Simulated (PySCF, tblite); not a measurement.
# CH2S: protonation

Aim: compute the protonation of CH2S (`C=S`).

Programs: tblite 0.8.0 and PySCF 2.14.0, with routines of our own; each step states its level. All values are computed. Atoms count from 0.

## Step 1: The system as given

4 atoms, charge 0, multiplicity 1; geometry from: start built from the parent or by distance geometry.

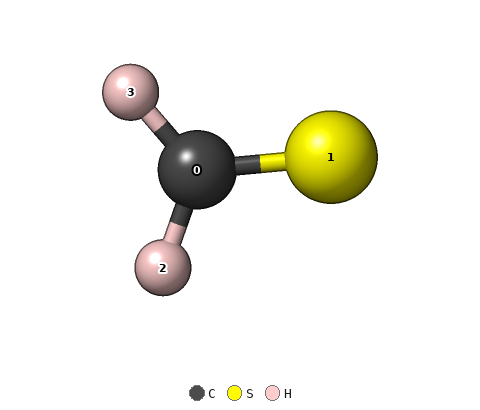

The starting geometry (carbon dark grey, sulfur yellow, hydrogen pink).

## Step 2: Relaxing the molecule with GFN2-xTB

Job settings and geometry (Å):

```
{"job": {"kind": "relax", "xc": "GFN2-xTB", "basis": "xTB"}, "charge": 0, "multiplicity": 1}
C     -0.073000    -0.012900    -0.190700
S      1.289300    -0.142200    -0.550500
H     -0.576000     0.870300    -0.603000
H     -0.619800    -0.705600     0.426800
```

Run with:

```sh
$ OMP_NUM_THREADS=1 python redox_run.py task.json out
```

This one command runs all jobs of the session in turn.

The program printed:

```text
step      E/eV     max force
  0    -171.49166   15.858
  1    -172.04766    7.131
  2    -172.57485    3.818
  3    -172.70590    2.273
  4    -172.75835    0.528
  5    -172.76791    0.430
  6    -172.78517    0.376
  7    -172.78751    0.185
  8    -172.78807    0.048
  9    -172.78813    0.024
 10    -172.78816    0.021
 11    -172.78818    0.019
 12    -172.78819    0.013
 13    -172.78820    0.005
```

Step by step:

```tsv
step	energy from step 0 (eV)	largest force (eV/Å)
0	0.0000	15.8576
1	-0.5560	7.1315
2	-1.0832	3.8176
3	-1.2142	2.2726
4	-1.2667	0.5277
5	-1.2763	0.4299
6	-1.2935	0.3763
7	-1.2959	0.1847
8	-1.2964	0.0480
9	-1.2965	0.0239
10	-1.2965	0.0209
11	-1.2965	0.0190
12	-1.2965	0.0134
13	-1.2965	0.0047
```

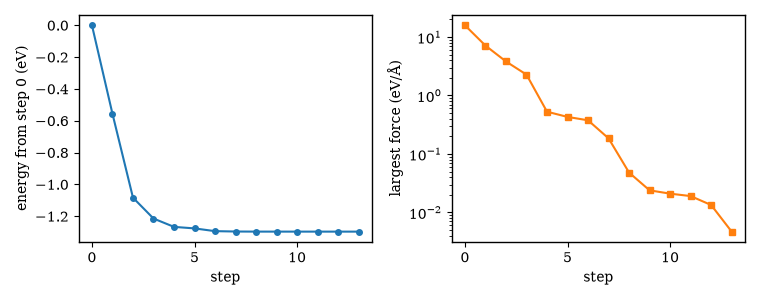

Energy and force, step by step.

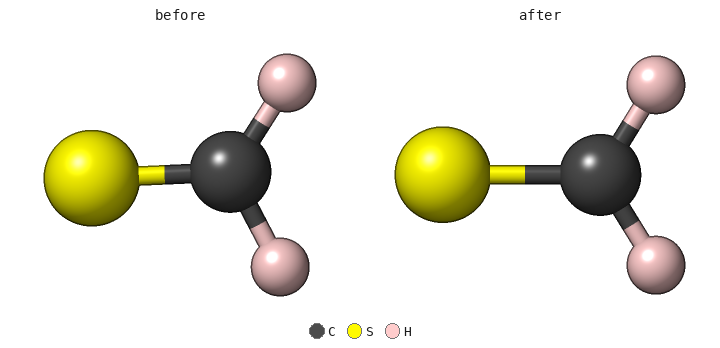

Before and after, at one scale.

Distances of close pairs at the start and the end, largest changes first:

```tsv
bond	before (Å)	after (Å)	change (Å)
C0–S1	1.415	1.605	+0.190
C0–H2	1.097	1.082	-0.015
C0–H3	1.077	1.082	+0.005
```

The final coordinates are the input of the step that follows.

## Step 3: Harmonic vibrations with GFN2-xTB

Job settings and geometry (Å):

```
{"job": {"kind": "ir", "xc": "GFN2-xTB", "basis": "xTB"}, "charge": 0, "multiplicity": 1}
C     -0.108700     0.017755    -0.202577
S      1.440677    -0.191120    -0.566897
H     -0.667832     0.868240    -0.570629
H     -0.643676    -0.685329     0.422754
```

The program printed:

```text
mode    cm-1     km/mol
  1     889.6     10.54
  2     958.0      0.06
  3    1116.6      0.29
  4    1403.2      8.46
  5    3017.0      8.03
  6    3030.8      6.72
ZPE 62.296  H(298)-E 72.554  G(298)-E 3.674 kJ/mol  S 231.02 J/(mol K)
```

The strongest bands and the atoms that carry them (share of the mass-weighted mode):

```tsv
cm⁻¹	km/mol	atoms
890	10.5	H2 38 %, H3 38 %, C0 23 %
958	0.1	H2 41 %, H3 41 %, C0 16 %
1117	0.3	C0 54 %, S1 30 %
1403	8.5	H3 42 %, H2 42 %, C0 16 %
3017	8.0	H3 51 %, H2 46 %
3031	6.7	H2 47 %, H3 42 %, C0 10 %
```

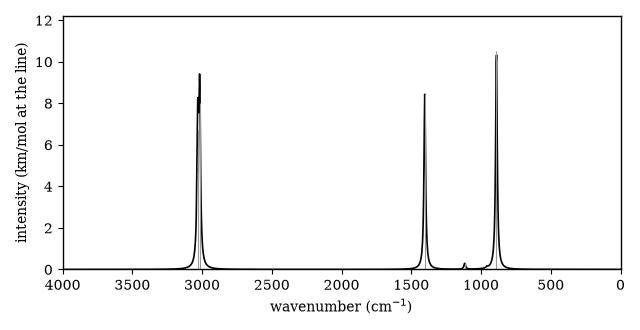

The infrared spectrum from these modes, unscaled. Lines are broadened to a width of 14 cm⁻¹ (Lorentzian).

## Step 4: Relaxing the molecule at PBE0-D3(BJ)/def2-SVP

Job settings and geometry (Å):

```
{"job": {"xc": "PBE0", "basis": "def2-SVP", "d3": "d3bj", "grid": 1, "kind": "geom"}, "charge": 0, "multiplicity": 1}
C     -0.108700     0.017755    -0.202577
S      1.440677    -0.191120    -0.566897
H     -0.667832     0.868240    -0.570629
H     -0.643676    -0.685329     0.422754
```

The program printed:

```text
step   0  E = -437.11580581  max force = 0.013520
step   1  E = -437.11632612  max force = 0.002664
step   2  E = -437.11633309  max force = 0.000057
optimisation converged
```

Run time: 0.68 s. Hardware: 1 thread of AMD EPYC 9R45, shared host.

Step by step:

```tsv
step	energy from step 0 (eV)	largest force component (eV/Å)
0	0.0000	0.6952
1	-0.0142	0.1370
2	-0.0143	0.0029
```

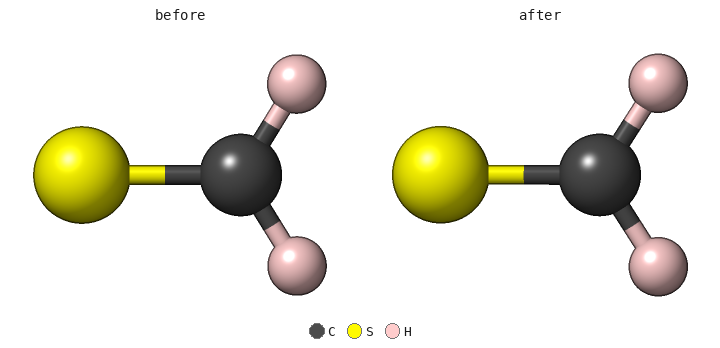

Before and after, at one scale.

Close pairs (by a distance rule), those that changed most:

```tsv
bond	before (Å)	after (Å)	change (Å)
C0–H2	1.082	1.102	+0.019
C0–H3	1.082	1.102	+0.019
C0–S1	1.605	1.606	+0.001
```

The final coordinates are the input of the step that follows.

```tsv
at the end point	value
point group (found at 0.08 Å tolerance)	C2v
rotational constants (GHz, main isotopes)	290.0, 17.746, 16.723
dipole moment (D)	1.68
```

## Step 5: Harmonic vibrations (CH2S): PBE0-D3(BJ)/def2-SVP

Job settings and geometry (Å):

```
{"job": {"xc": "PBE0", "basis": "def2-SVP", "d3": "d3bj", "grid": 2, "kind": "hessian"}, "charge": 0, "multiplicity": 1}
C     -0.097219     0.016404    -0.205308
S      1.453174    -0.194839    -0.568779
H     -0.678502     0.877443    -0.572356
H     -0.656682    -0.689141     0.429688
```

The program printed:

```text
coarse grid: 3952 points
cycle   1  E = -437.0621056546  dE =  6.445e-02  |g| = 1.841e-01  |ddm| = 2.023e+00
cycle   2  E = -437.0347327387  dE =  2.737e-02  |g| = 3.608e-01  |ddm| = 6.697e-01
cycle   3  E = -437.0747177086  dE = -3.998e-02  |g| = 3.665e-02  |ddm| = 4.003e-01
cycle   4  E = -437.0750725606  dE = -3.549e-04  |g| = 1.082e-02  |ddm| = 5.174e-02
cycle   5  E = -437.0751044486  dE = -3.189e-05  |g| = 7.699e-04  |ddm| = 1.095e-02
cycle   6  E = -437.0751045740  dE = -1.253e-07  |g| = 3.502e-04  |ddm| = 1.016e-03
final grid: 33704 points
cycle   7  E = -437.1163270448  dE =  3.921e-06  |g| = 7.398e-03  |ddm| = 1.578e-02
cycle   8  E = -437.1162749149  dE =  5.213e-05  |g| = 1.508e-02  |ddm| = 2.108e-02
cycle   9  E = -437.1163426213  dE = -6.771e-05  |g| = 3.585e-04  |ddm| = 1.505e-02
cycle  10  E = -437.1163426678  dE = -4.650e-08  |g| = 3.785e-05  |ddm| = 5.425e-04
cycle  11  E = -437.1163426682  dE = -3.365e-10  |g| = 1.738e-05  |ddm| = 4.596e-05
cycle  12  E = -437.1163426682  dE = -9.550e-11  |g| = 3.309e-06  |ddm| = 2.757e-05
converged SCF energy = -437.1163426682

mode    cm-1
  1     999.7
  2    1022.5
  3    1126.2
  4    1479.2
  5    3076.8
  6    3173.9
ZPE 65.067  H(298)-E 75.242  G(298)-E 6.428 kJ/mol  S 230.80 J/(mol K)
```

Wall time 2.6 s (1 thread of AMD EPYC 9R45, shared host).

Zero-point energy 65.07 kJ/mol (xTB gave 62.30).

## Step 6: Single point (CH2S): wB97X-D3(BJ)/def2-TZVP

Geometry: PBE0-D3(BJ)/def2-SVP.

Job settings and geometry (Å):

```
{"job": {"kind": "sp", "xc": "wB97X", "basis": "def2-TZVP", "d3": "d3bj", "grid": 2}, "charge": 0, "multiplicity": 1}
C     -0.097219     0.016404    -0.205308
S      1.453174    -0.194839    -0.568779
H     -0.678502     0.877443    -0.572356
H     -0.656682    -0.689141     0.429688
```

The program printed:

```text
coarse grid: 3952 points
cycle   1  E = -437.4692023765  dE =  7.988e-02  |g| = 3.565e-01  |ddm| = 1.472e+00
cycle   2  E = -437.4614377513  dE =  7.765e-03  |g| = 4.703e-01  |ddm| = 5.672e-01
cycle   3  E = -437.5148420958  dE = -5.340e-02  |g| = 3.619e-02  |ddm| = 2.760e-01
cycle   4  E = -437.5153522687  dE = -5.102e-04  |g| = 9.758e-03  |ddm| = 5.139e-02
cycle   5  E = -437.5154227532  dE = -7.048e-05  |g| = 3.938e-03  |ddm| = 2.194e-02
cycle   6  E = -437.5154326889  dE = -9.936e-06  |g| = 1.586e-03  |ddm| = 1.008e-02
final grid: 33704 points
cycle   7  E = -437.5160559248  dE = -1.141e-05  |g| = 3.115e-03  |ddm| = 1.299e-02
cycle   8  E = -437.5160556937  dE =  2.311e-07  |g| = 3.715e-03  |ddm| = 3.743e-03
cycle   9  E = -437.5160588913  dE = -3.198e-06  |g| = 2.720e-04  |ddm| = 2.202e-03
cycle  10  E = -437.5160589531  dE = -6.177e-08  |g| = 9.996e-05  |ddm| = 6.828e-04
cycle  11  E = -437.5160589607  dE = -7.615e-09  |g| = 1.934e-05  |ddm| = 2.730e-04
converged SCF energy = -437.5160589607
```

It took 0.4 s on 1 thread of AMD EPYC 9R45, shared host.

## Step 7: Geometry optimisation with GFN2-xTB

This step treats CH₃S+, `C=[SH+]`.

Job settings and geometry (Å):

```
{"job": {"kind": "relax", "xc": "GFN2-xTB", "basis": "xTB"}, "charge": 1, "multiplicity": 1}
C     -0.081000     0.010300    -0.210600
S      1.442400    -0.186200    -0.591800
H     -0.661100     0.869800    -0.569200
H     -0.659200    -0.674500     0.409100
H      1.592000    -1.245100    -1.445800
```

The program printed:

```text
step      E/eV     max force
  0    -172.20186    4.111
  1    -172.47563    1.915
  2    -172.66892    1.773
  3    -173.03244    2.885
  4    -173.19248    2.510
  5    -173.57950    3.289
  6    -173.69562    1.056
  7    -173.74614    0.418
  8    -173.75160    0.394
  9    -173.75634    0.196
 10    -173.75868    0.175
 11    -173.76074    0.141
 12    -173.76159    0.077
 13    -173.76184    0.041
 14    -173.76194    0.044
 15    -173.76207    0.045
 16    -173.76220    0.038
 17    -173.76229    0.023
 18    -173.76232    0.019
 19    -173.76234    0.017
 20    -173.76236    0.013
 21    -173.76237    0.007
```

The steps of the relaxation:

```tsv
step	energy from step 0 (eV)	largest force (eV/Å)
0	0.0000	4.1114
1	-0.2738	1.9147
2	-0.4671	1.7735
3	-0.8306	2.8853
4	-0.9906	2.5101
5	-1.3776	3.2893
6	-1.4938	1.0560
7	-1.5443	0.4176
8	-1.5497	0.3940
9	-1.5545	0.1960
10	-1.5568	0.1753
11	-1.5589	0.1410
12	-1.5597	0.0768
13	-1.5600	0.0412
14	-1.5601	0.0435
15	-1.5602	0.0447
16	-1.5603	0.0378
17	-1.5604	0.0232
18	-1.5605	0.0188
19	-1.5605	0.0170
20	-1.5605	0.0133
21	-1.5605	0.0067
```

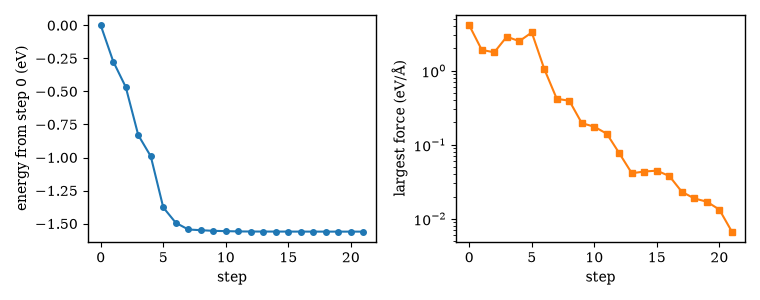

Energy and largest force along the relaxation.

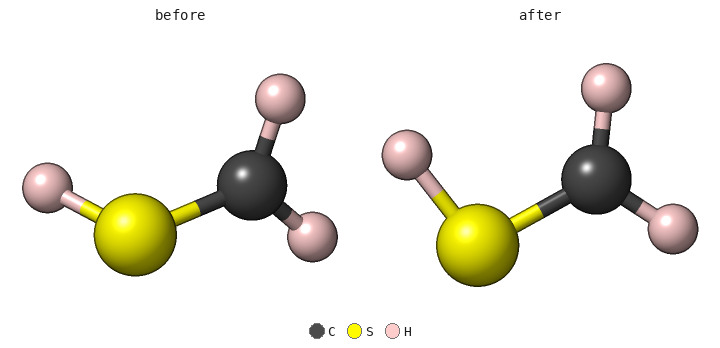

Before and after, at one scale.

Close pairs (by a distance rule), those that changed most:

```tsv
bond	before (Å)	after (Å)	change (Å)
C0–S1	1.583	1.616	+0.034
C0–H2	1.097	1.086	-0.012
S1–H4	1.369	1.362	-0.007
C0–H3	1.090	1.083	-0.006
```

The next job starts from the end point, and lists it.

## Step 8: Vibrational analysis with GFN2-xTB

Job settings and geometry (Å):

```
{"job": {"kind": "ir", "xc": "GFN2-xTB", "basis": "xTB"}, "charge": 1, "multiplicity": 1}
C     -0.090548     0.026151    -0.301822
S      1.343400    -0.038400    -1.045223
H     -0.570160     0.993624    -0.189499
H     -0.621371    -0.828241     0.100269
H      1.571891    -1.378833    -0.972004
```

The program printed:

```text
mode    cm-1     km/mol
  1     783.3      1.69
  2     801.3      4.04
  3     929.1     48.24
  4     995.9     15.15
  5    1066.0      3.04
  6    1340.3     11.78
  7    2233.9     45.86
  8    3022.6     75.94
  9    3060.9     55.53
ZPE 85.134  H(298)-E 95.799  G(298)-E 23.590 kJ/mol  S 242.19 J/(mol K)
```

Which atoms move in the most intense modes:

```tsv
cm⁻¹	km/mol	atoms
801	4.0	H4 41 %, H2 29 %, H3 24 %
929	48.2	H2 47 %, H3 29 %, C0 22 %
996	15.2	H4 47 %, H3 21 %, C0 15 %, H2 10 %
1066	3.0	C0 53 %, S1 27 %
1340	11.8	H2 44 %, H3 38 %, C0 17 %
2234	45.9	H4 97 %
3023	75.9	H2 60 %, H3 36 %
3061	55.5	H3 57 %, H2 33 %, C0 10 %
```

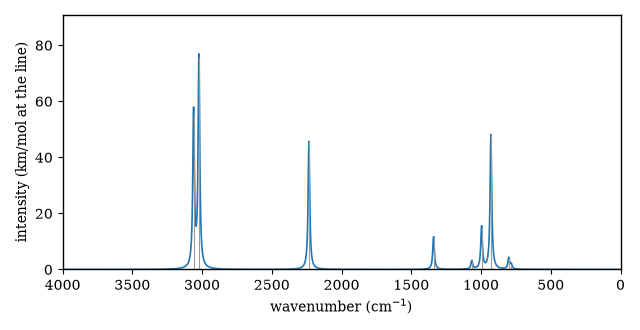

The infrared spectrum from these modes, unscaled. Lines are broadened to a width of 14 cm⁻¹ (Lorentzian).

## Step 9: Relaxing the molecule at PBE0-D3(BJ)/def2-SVP

This step treats CH3S+, `C=[SH+]`.

Job settings and geometry (Å):

```
{"job": {"xc": "PBE0", "basis": "def2-SVP", "d3": "d3bj", "grid": 1, "kind": "geom"}, "charge": 1, "multiplicity": 1}
C     -0.090548     0.026151    -0.301822
S      1.343400    -0.038400    -1.045223
H     -0.570160     0.993624    -0.189499
H     -0.621371    -0.828241     0.100269
H      1.571891    -1.378833    -0.972004
```

The program printed:

```text
step   0  E = -437.41635457  max force = 0.011024
step   1  E = -437.41680309  max force = 0.001159
step   2  E = -437.41680937  max force = 0.000138
optimisation converged
```

Wall time 0.73 s (1 thread of AMD EPYC 9R45, shared host).

Along the way:

```tsv
step	energy from step 0 (eV)	largest force component (eV/Å)
0	0.0000	0.5669
1	-0.0122	0.0596
2	-0.0124	0.0071
```

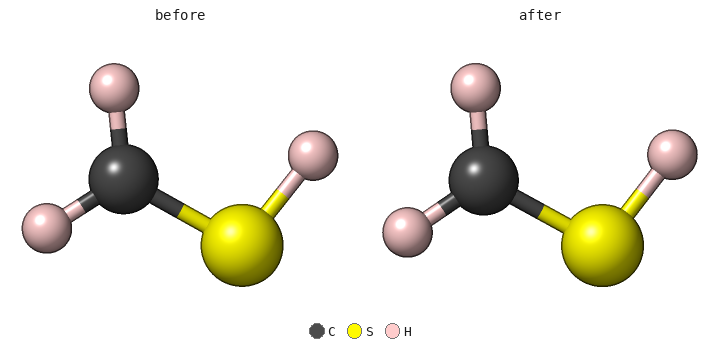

The geometry before (left) and after (right).

Close pairs (by a distance rule), those that changed most:

```tsv
bond	before (Å)	after (Å)	change (Å)
C0–H3	1.083	1.099	+0.015
C0–H2	1.086	1.100	+0.014
S1–H4	1.362	1.364	+0.002
C0–S1	1.616	1.619	+0.002
```

The final coordinates are the input of the step that follows.

```tsv
at the end point	value
point group (found at 0.08 Å tolerance)	Cs
rotational constants (GHz, main isotopes)	141.9, 17.294, 15.415
```

## Step 10: Harmonic vibrations (CH3S+, C=[SH+]): PBE0-D3(BJ)/def2-SVP

Job settings and geometry (Å):

```
{"job": {"xc": "PBE0", "basis": "def2-SVP", "d3": "d3bj", "grid": 2, "kind": "hessian"}, "charge": 1, "multiplicity": 1}
C     -0.098152     0.030523    -0.311712
S      1.355573    -0.043383    -1.019615
H     -0.565130     1.022323    -0.223110
H     -0.630481    -0.847664     0.078796
H      1.571008    -1.387655    -0.932528
```

The program printed:

```text
coarse grid: 4576 points
cycle   1  E = -437.3625120463  dE =  4.058e-01  |g| = 1.918e-01  |ddm| = 2.114e+00
cycle   2  E = -437.3686168858  dE = -6.105e-03  |g| = 1.608e-01  |ddm| = 4.489e-01
cycle   3  E = -437.3742882157  dE = -5.671e-03  |g| = 6.912e-02  |ddm| = 1.811e-01
cycle   4  E = -437.3756550349  dE = -1.367e-03  |g| = 1.780e-02  |ddm| = 8.867e-02
cycle   5  E = -437.3757531029  dE = -9.807e-05  |g| = 1.780e-03  |ddm| = 2.066e-02
cycle   6  E = -437.3757540914  dE = -9.885e-07  |g| = 4.643e-04  |ddm| = 2.481e-03
final grid: 39072 points
cycle   7  E = -437.4167992972  dE =  2.995e-07  |g| = 6.737e-03  |ddm| = 1.677e-02
cycle   8  E = -437.4167655425  dE =  3.375e-05  |g| = 1.252e-02  |ddm| = 1.790e-02
cycle   9  E = -437.4168121208  dE = -4.658e-05  |g| = 5.780e-04  |ddm| = 1.221e-02
cycle  10  E = -437.4168122358  dE = -1.150e-07  |g| = 6.442e-05  |ddm| = 6.826e-04
cycle  11  E = -437.4168122371  dE = -1.305e-09  |g| = 1.814e-05  |ddm| = 9.764e-05
cycle  12  E = -437.4168122372  dE = -1.028e-10  |g| = 3.102e-06  |ddm| = 2.439e-05
cycle  13  E = -437.4168122372  dE = -2.615e-12  |g| = 5.074e-07  |ddm| = 2.771e-06
converged SCF energy = -437.4168122372

mode    cm-1
  1     833.7
  2     869.2
  3    1051.1
  4    1062.7
  5    1107.7
  6    1437.3
  7    2634.5
  8    3141.9
  9    3275.3
ZPE 92.194  H(298)-E 102.686  G(298)-E 30.660 kJ/mol  S 241.57 J/(mol K)
```

Wall time 4.3 s (1 thread of AMD EPYC 9R45, shared host); peak memory 0.64 GiB.

Zero-point energy 92.19 kJ/mol (xTB gave 85.13).

## Step 11: Single point (CH₃S+, C=[SH+]): wB97X-D3(BJ)/def2-TZVP

Geometry: PBE0-D3(BJ)/def2-SVP.

Job settings and geometry (Å):

```
{"job": {"kind": "sp", "xc": "wB97X", "basis": "def2-TZVP", "d3": "d3bj", "grid": 2}, "charge": 1, "multiplicity": 1}
C     -0.098152     0.030523    -0.311712
S      1.355573    -0.043383    -1.019615
H     -0.565130     1.022323    -0.223110
H     -0.630481    -0.847664     0.078796
H      1.571008    -1.387655    -0.932528
```

The program printed:

```text
coarse grid: 4576 points
cycle   1  E = -437.7707582702  dE =  4.508e-01  |g| = 3.768e-01  |ddm| = 1.556e+00
cycle   2  E = -437.7973608120  dE = -2.660e-02  |g| = 3.233e-01  |ddm| = 4.688e-01
cycle   3  E = -437.8210077696  dE = -2.365e-02  |g| = 5.668e-02  |ddm| = 1.991e-01
cycle   4  E = -437.8217213500  dE = -7.136e-04  |g| = 2.139e-02  |ddm| = 6.147e-02
cycle   5  E = -437.8218227417  dE = -1.014e-04  |g| = 2.543e-03  |ddm| = 1.925e-02
cycle   6  E = -437.8218266831  dE = -3.941e-06  |g| = 8.469e-04  |ddm| = 4.767e-03
final grid: 39072 points
cycle   7  E = -437.8221023932  dE = -1.251e-05  |g| = 2.730e-03  |ddm| = 1.333e-02
cycle   8  E = -437.8221026270  dE = -2.338e-07  |g| = 2.748e-03  |ddm| = 3.076e-03
cycle   9  E = -437.8221042437  dE = -1.617e-06  |g| = 1.812e-04  |ddm| = 1.709e-03
cycle  10  E = -437.8221042616  dE = -1.791e-08  |g| = 1.182e-04  |ddm| = 2.847e-04
cycle  11  E = -437.8221042671  dE = -5.523e-09  |g| = 2.814e-05  |ddm| = 1.290e-04
converged SCF energy = -437.8221042671
```

Wall time 0.49 s (1 thread of AMD EPYC 9R45, shared host).

## Step 12: Single point (CH2S): wB97X-D3(BJ)/def2-TZVP in tetrahydrofuran

Geometry: PBE0-D3(BJ)/def2-SVP.

Job settings and geometry (Å):

```
{"job": {"kind": "sp", "xc": "wB97X", "basis": "def2-TZVP", "d3": "d3bj", "grid": 2, "solvent": "tetrahydrofuran"}, "charge": 0, "multiplicity": 1}
C     -0.097219     0.016404    -0.205308
S      1.453174    -0.194839    -0.568779
H     -0.678502     0.877443    -0.572356
H     -0.656682    -0.689141     0.429688
```

The program printed:

```text
final grid: 33704 points
cycle   1  E = -437.5194912974  dE = -4.900e-04  |g| = 1.737e-02  |ddm| = 8.571e-02
cycle   2  E = -437.5195530785  dE = -6.178e-05  |g| = 1.453e-02  |ddm| = 3.793e-02
cycle   3  E = -437.5196082136  dE = -5.514e-05  |g| = 2.945e-03  |ddm| = 1.160e-02
cycle   4  E = -437.5196149616  dE = -6.748e-06  |g| = 8.927e-04  |ddm| = 1.104e-02
cycle   5  E = -437.5196154224  dE = -4.608e-07  |g| = 3.368e-04  |ddm| = 2.062e-03
cycle   6  E = -437.5196154935  dE = -7.109e-08  |g| = 8.492e-05  |ddm| = 5.571e-04
cycle   7  E = -437.5196155021  dE = -8.550e-09  |g| = 1.681e-05  |ddm| = 3.569e-04
converged SCF energy = -437.5196155021
```

Wall time 0.4 s (1 thread of AMD EPYC 9R45, shared host).

## Step 13: Single point (CH3S+, C=[SH+]): wB97X-D3(BJ)/def2-TZVP in tetrahydrofuran

Geometry: PBE0-D3(BJ)/def2-SVP.

Job settings and geometry (Å):

```
{"job": {"kind": "sp", "xc": "wB97X", "basis": "def2-TZVP", "d3": "d3bj", "grid": 2, "solvent": "tetrahydrofuran"}, "charge": 1, "multiplicity": 1}
C     -0.098152     0.030523    -0.311712
S      1.355573    -0.043383    -1.019615
H     -0.565130     1.022323    -0.223110
H     -0.630481    -0.847664     0.078796
H      1.571008    -1.387655    -0.932528
```

The program printed:

```text
final grid: 39072 points
cycle   1  E = -437.9172570585  dE = -2.796e-04  |g| = 1.001e-02  |ddm| = 6.667e-02
cycle   2  E = -437.9172783214  dE = -2.126e-05  |g| = 6.664e-03  |ddm| = 2.023e-02
cycle   3  E = -437.9172889496  dE = -1.063e-05  |g| = 1.724e-03  |ddm| = 5.502e-03
cycle   4  E = -437.9172900286  dE = -1.079e-06  |g| = 3.592e-04  |ddm| = 3.306e-03
cycle   5  E = -437.9172901335  dE = -1.050e-07  |g| = 1.016e-04  |ddm| = 1.339e-03
cycle   6  E = -437.9172901408  dE = -7.251e-09  |g| = 3.083e-05  |ddm| = 2.021e-04
converged SCF energy = -437.9172901408
```

It took 0.47 s on 1 thread of AMD EPYC 9R45, shared host.

[end of part 1 of 2]
